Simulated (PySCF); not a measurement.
**C₃H₅BrOSi: density, localisation and related maps**

```xyz
11

C     2.4537   -0.5927   -0.3097
C     1.4755    0.0930   -0.2145
C     0.3069    0.8951   -0.0401
Br    0.5511    2.1060    1.5223
Si   -1.2676   -0.1175    0.3506
O    -1.4587   -0.9875   -1.0028
H     3.3087   -1.1887   -0.4247
H     0.1734    1.5666   -0.8881
H    -1.0194   -0.9504    1.5224
H    -2.3708    0.8159    0.5631
H    -2.1474   -1.6373   -1.1044
```

Geometry: GFN2-xTB.

Computed with B3LYP/def2-SVPD, SCF density, gas phase in PySCF.

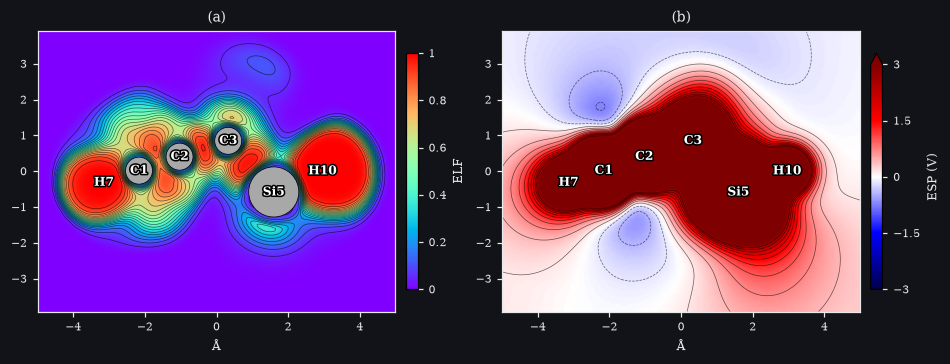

Figure 1. (a) electron localisation function; (b) electrostatic potential on the plane of atoms C2, C3 and Si5. Grey discs cover the atomic cores in the ELF map.

Describe what can be read from this map.

Answer.
- The plane passes through C, Si and H nuclei.
- C–C (1.20 Å): the ELF peaks at about 0.85 between the atoms; a multiple bond.
- C–Si (1.91 Å): the ELF peaks at about 1 between the atoms (a shared electron pair).
- C–H (1.05 Å): the ELF climbs to about 1 towards the hydrogen, as it does in any bond to H (an ordinary covalent bond to hydrogen).
- Si–H (1.46 Å): the ELF climbs to about 1 towards the hydrogen.
- In this plane, outside the dense part of the molecule, the potential is most negative (−0.7 V) near C1.

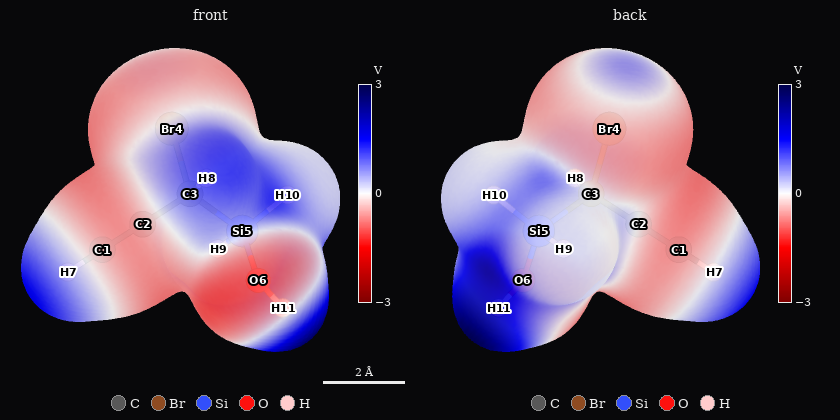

Figure 2. The electrostatic potential painted on the density surface at 0.002 e/bohr³, seen from the front and from behind; the colour scale runs from red (negative) to blue (positive).

Describe the electrostatic potential map.

Answer. The most negative region (about −1.1 V) lies over O6, the most positive (about +2.8 V) over H11. Br4 shows a σ-hole: about +0.6 V at the tip opposite its bond, against about −0.6 V on its flanks. O6 is a likely acceptor of a hydrogen bond.

How polar is the molecule by this calculation?

Answer. Its dipole moment is 2.45 D.

Timing: the TDDFT B3LYP/def2-SVPD run behind this (11 atoms in its input) took 62 s of wall time on one thread of Arm Neoverse N1, with a peak memory of 0.82 GiB. The host was shared with other jobs.
